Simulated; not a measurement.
# Density of states of amorphous 96SiO₂-4B₂O₃ (mol %) by PBEsol, PBE, r²SCAN and HSE06

Amorphous 96SiO₂-4B₂O₃ (mol %). The cell has 86 atoms. It was melted and quenched with a classical force field, then relaxed with PBE. The same atoms were then run with PBEsol, PBE, r²SCAN and HSE06, each at the Γ point alone. Each curve has its zero at its own highest filled level.

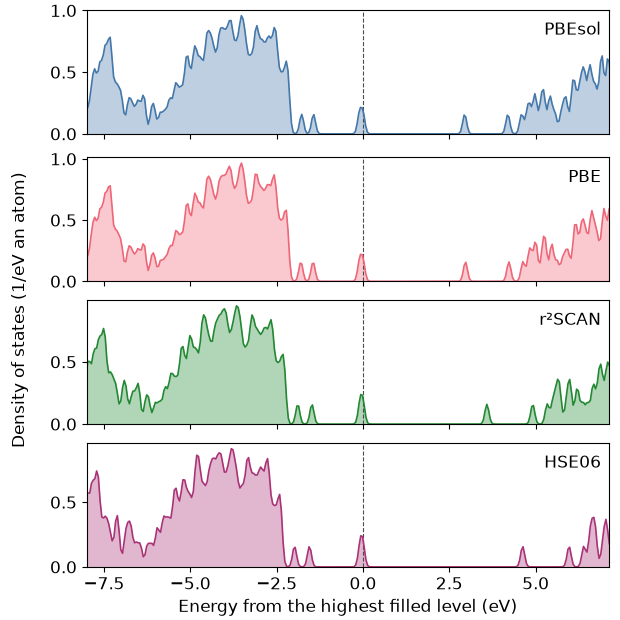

| functional | gap (eV) |
| --- | --- |
| PBEsol | 2.95 |
| PBE | 2.97 |
| r²SCAN | 3.59 |
| HSE06 | 4.63 |

From PBEsol to HSE06 the gap grows by 1.68 eV, from 2.95 to 4.63 eV.

Unless a measurement is named, the values are calculated.

Run times and hardware (SCF and DOS, Si27B2O57, 86 atoms, k-mesh 1×1×1), all on 4 threads of Arm Neoverse V1, shared host:

| level | cutoff | wall time |
| --- | --- | --- |
| PBE | 420 eV | 19 s |
| HSE06 | 420 eV | 4.3 min |
| r2SCAN | 500 eV | 47 s |
| PBEsol | 420 eV | 18 s |
